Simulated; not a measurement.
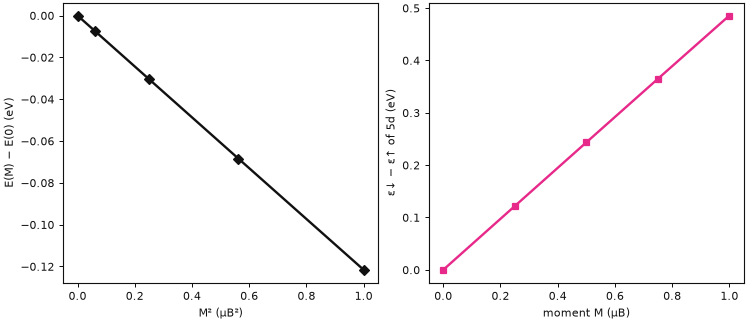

For La in [Xe] 5d1 6s2, the spin moment of the 5d shell is fixed at a series of values. The calculation used the in-house radial solver at this level: scalar-relativistic Kohn-Sham, PBE, spin-polarised, spherical densities, point nucleus. The plot shows the energy and the exchange splitting.

### Describe both curves.

The energy falls with the moment, to −0.122 eV at M = 1 μB, the largest moment run; with one electron or hole in the shell the exact energy would hardly depend on M, so most of the fall is the functional's fractional-spin error. A fit E = −I M²/4 gives an exchange integral I of about 0.49 eV, and the exchange splitting grows nearly in proportion to M, to 0.486 eV (0.49 eV per μB).

Timing: 5 timed runs behind this needed 0.33 to 0.36 s of wall time each (median 0.35 s), on one thread (processor not recorded).
